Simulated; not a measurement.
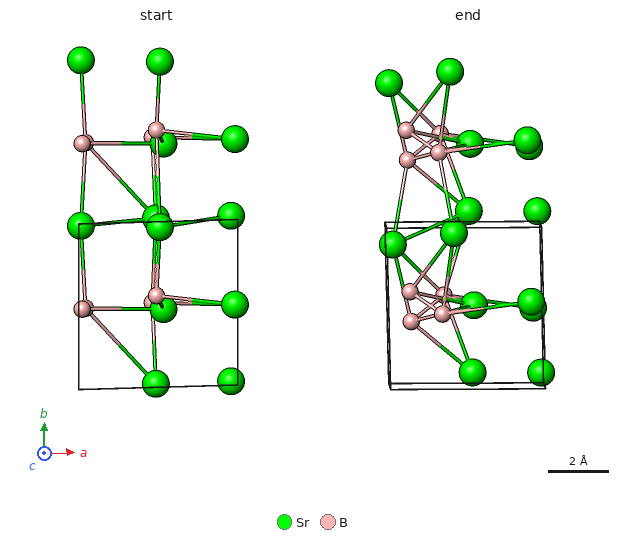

The structure of crystalline Sr$_{3}$B$_{2}$ (a generated structure, set up in P1) (coarse preliminary run) before (left) and after (right) a relaxation, at one scale.

The picture is a ball-and-stick view of the cell of the calculation, repeated 1 × 2 × 1 with one cell outlined, seen along the c axis.

Level of theory: DFT PBE, scalar-relativistic, plane waves, PAW. Set-up: plane-wave cutoff 420 eV; k-point mesh 4 × 4 × 4; occupations gaussian; smearing width 0.2 eV; no spin polarisation; cell and atoms relaxed; force threshold 0.025 eV/Å; at most 60 steps.

Question: What changed between the two?

Answer: The run was cut off at its time limit before the relaxation converged, so the last structure is only a point on the way. The energy falls by 831 meV per atom in 6 geometry steps. The largest force component goes from 2.6 to 1.8 eV/Å. The pressure goes from 1.15 to 1.01 GPa. The atom that moves furthest relative to the cell is a B atom (0.98 Å roughly along [−3 −3 −1]). Largest moves by element: B 0.98 Å, Sr 0.59 Å. The drawn cell changes as follows: a 5.390 → 5.241 Å (−2.8 %), b 5.603 → 5.466 Å (−2.4 %), c 9.333 → 9.570 Å (+2.5 %), α 90.3° → 87.8°, β 90.2° → 91.0°, γ 88.4° → 91.1°; the volume changes by −2.8 %. Some distances before and after: B–Sr 4.461 → 2.983 Å, B–B 2.862 → 1.544 Å, B–B 2.888 → 1.679 Å, B–Sr 4.164 → 2.978 Å. New near contacts form: B–B (2.86 → 1.54 Å), B–B (2.89 → 1.68 Å). Among the angles between lasting bonds that change: B–Sr–B 170.2° → 136.8°, Sr–Sr–B 98.1° → 127.5°, B–Sr–B 58.6° → 86.8°. The space group stays P1 (No. 1).

Time and hardware: the PBE cell relaxation behind this (10 atoms in its input) was stopped at its time limit after 5.2 min of wall time on one thread of Arm Neoverse V2, with a peak memory of 0.61 GiB. Launch command: `dft run input.yaml --threads 1 --pin off --max-ram 2048MiB --backend cpu --events-out ev --progress --plain --runs-dir out`. The host was shared with other jobs. The program was a development build.
